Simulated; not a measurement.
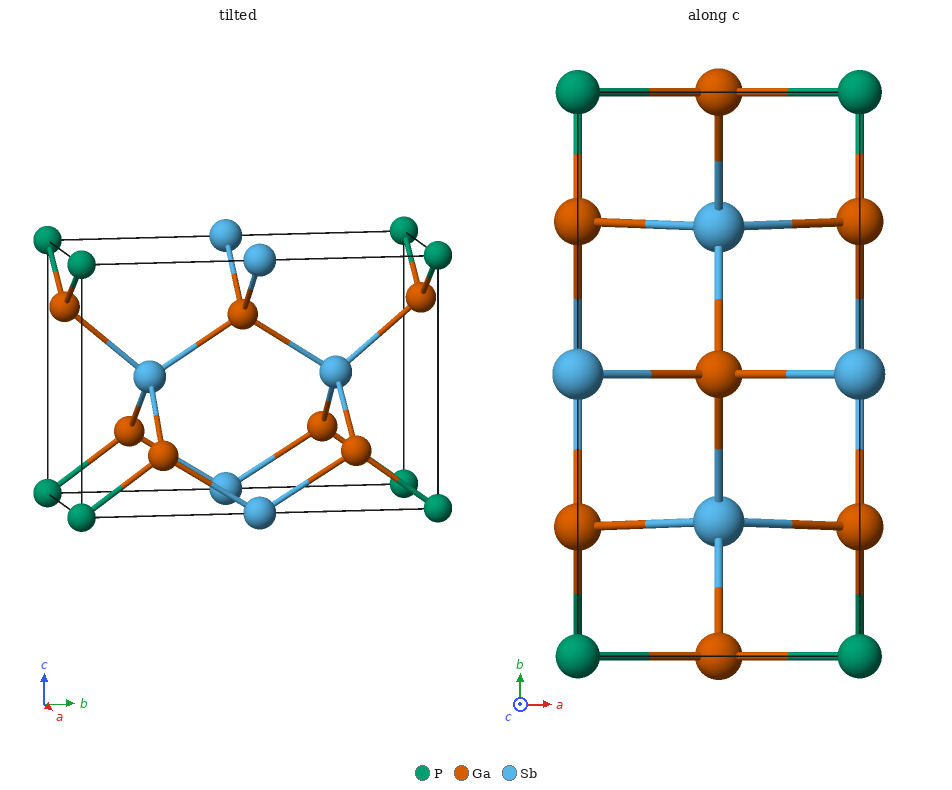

Ball-and-stick drawing of the structure, looking slightly off an axis and along the c axis. The conventional unit cell is drawn as a box.

Ga₄Sb₃P, space group Pmm2 (No. 25), a = 4.219 Å, b = 8.443 Å, c = 5.943 Å, α = 90.00°, β = 90.00°, γ = 90.00°. Its origin is a structure type filled with these elements by a generator (whether the compound takes this form wasn't checked). Earlier steps of the study, as a rule a relaxation of our own, may have changed the cell and positions, so they can lie some per cent off the listed ones. It was run through an electronic-structure code as a DFT input.

This one geometry was computed with an electronic-structure code (DFT, plane waves, PAW) at three levels of theory: HSE06, PBE with spin-orbit coupling and r2SCAN. It was relaxed beforehand with r2SCAN.

Which level gives the highest pressure at this volume, and what does that say about its equilibrium volume?

Highest: PBE with spin-orbit coupling (2.1 GPa), which points to the largest equilibrium volume. Lowest, with the smallest volume: HSE06 (0.3 GPa) and r2SCAN (0.0 GPa). Levels within 0.5 GPa of each other can't be told apart.

How does the band gap change with the level of theory?

PBE with spin-orbit coupling: a gap of 0.05 eV, indirect; r2SCAN: a gap of 0.35 eV, direct; HSE06: a gap of 0.71 eV, direct.

Collect the results in a table.

| level | cutoff (eV) | k-mesh of the run's cell | gap (eV) | pressure (GPa) |
| --- | --- | --- | --- | --- |
| HSE06 | 420 | 4×2×4 | 0.71 | 0.3 |
| PBE with spin-orbit coupling | 420 | 6×4×4 | 0.05 | 2.1 |
| r2SCAN | 500 | 6×4×4 | 0.35 | 0.0 |

Gaps are taken on the k-mesh, the band path or extra points of each run.

Timing: 3 timed runs behind this (inputs of 8 atoms) took 35 s to 4.4 min of wall time each, on 4 threads of Arm Neoverse V1. Of these: r2SCAN single point, 35 s; HSE06 single point, 4.4 min. Launch command: `dft run input.yaml --threads 4 --pin off --max-ram 6451MiB --backend cpu --events-out ev --progress --plain --runs-dir out`. This isn't a like-for-like benchmark. The hosts were shared with other jobs. The program was a development build.
